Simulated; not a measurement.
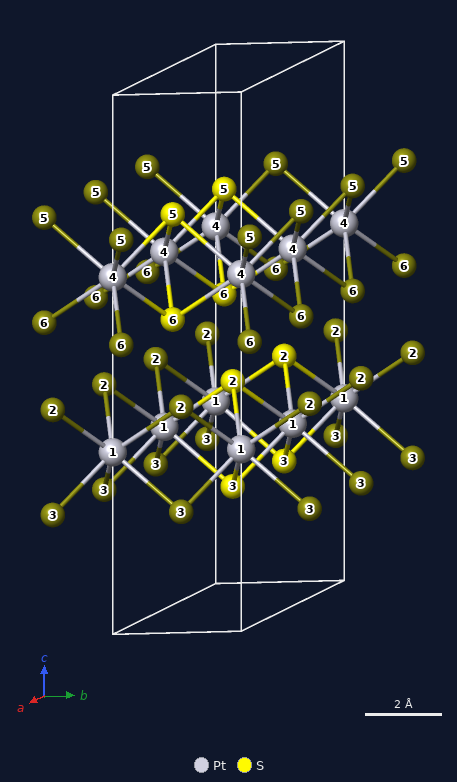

Fig. 1: The input geometry (ball-and-stick view of the 2 × 1 repeat of the cell, with the vacuum cut short, seen slightly off an axis; neighbours outside the cell are drawn fainter; atoms are numbered from 1 in the order of the input). An atom can appear more than once, as a periodic image.

## Run report: PtS$_{2}$, single-point calculation

System: PtS$_{2}$ (slab, 6 atoms in the cell).
Method: DFT, scan0x, dispersion d3bj, plane waves, PAW, PAW set soft_1.

## The input
```yaml
crystal:
  lattice:
    - [3.4284631107, 0.0, 0.0]
    - [-1.7142315553, 2.9691361498, 0.0]
    - [0.0, 0.0, 23.1690080677]
  atoms:
    - { symbol: Pt, position: [0.0, 0.0, 0.2566143723] }
    - { symbol: S, position: [0.3333333333, 0.6666666667, 0.3173646803] }
    - { symbol: S, position: [0.3333333333, 0.6666666667, 0.1942249745] }
    - { symbol: Pt, position: [1.0, 2.0, 0.4617953411] }
    - { symbol: S, position: [0.6666666667, 1.3333333333, 0.5241773634] }
    - { symbol: S, position: [0.6666666667, 1.3333333333, 0.4010395389] }
basis:
  ecutwfc: 420
kpoints:
  mp_grid: { grid: [12, 12, 1] }
hamiltonian:
  xc: scan0x
  pseudopotentials: { kind: paw, paw: { folder: soft_1 } }
  dispersion: d3bj
scf:
  occupations: { method: gaussian, width: 0.1 }
  max_iter: 100
output:
  forces: true
  eigenvalues: true
efield:
  axis: 3
  dipole_correction: true
  ramp_width: 0.04
```

Launch command:
```bash
dft run input.yaml --threads 1 --pin off --max-ram 3072MiB --backend cpu --events-out ev --progress --plain --runs-dir out
```

## What the program printed
```
Error: YAML parse error: error: line 18 column 7: hamiltonian.xc: unknown variant `scan0x`, expected one of `lda`, `lda-pw`, `pw92`, `pbe`, `pbesol`, `rpbe`, `revpbe`, `blyp`, `pbe0`, `revpbe0`, `b3lyp`, `b3lyp5`, `hse06`, `wpbeh`, `hiss`, `lc_wpbe`, `cam_b3lyp`, `hf`, `r2scan`, `r2scanh`, `r2scan0`, `r2scan50`
  --> <input>:18:7
   |
16 |   mp_grid: { grid: [12, 12, 1] }
17 | hamiltonian:
18 |   xc: scan0x
   |       ^ hamiltonian.xc: unknown variant `scan0x`, expected one of `lda`, `lda-pw`, `pw92`, `pbe`, `pbesol`, `rpbe`, `revpbe`, `blyp`, `pbe0`, `revpbe0`, `b3lyp`, `b3lyp5`, `hse06`, `wpbeh`, `hiss`, `lc_wpbe`, `cam_b3lyp`, `hf`, `r2scan`, `r2scanh`, `r2scan0`, `r2scan50`
19 |   pseudopotentials: { kind: paw, paw: { folder: soft_1 } }
20 |   dispersion: d3bj
   |
```

## What the run reported

- outcome: refused by the program
- hardware: 1 thread of Intel Xeon (Granite Rapids), 32 GiB of memory available, shared host

## What went wrong

This input holds a deliberate fault: an unknown functional (`hamiltonian.xc`). The program refused the input: “YAML parse error: error: line 18 column 7: hamiltonian.xc: unknown variant `scan0x`, expected one of `lda`, `lda-pw`, `pw92`, `pbe`, `pbesol`, `rpbe`, `revpbe`, `blyp`, `pbe0`, `revpbe0`, `b3lyp`, `b3lyp5`, `hse06`, `wpbeh`, `hiss`, `lc_wpbe`, `cam_b3lyp`, `hf`, `r2scan`, `r2scanh`, `r2scan0`, `r2scan50` …”

Time and hardware: the run behind this (6 atoms in its input) lasted 0.02 s of wall time on one thread of Intel Xeon 6975P-C (Granite Rapids). The machine was shared with other jobs. The program was a development build.
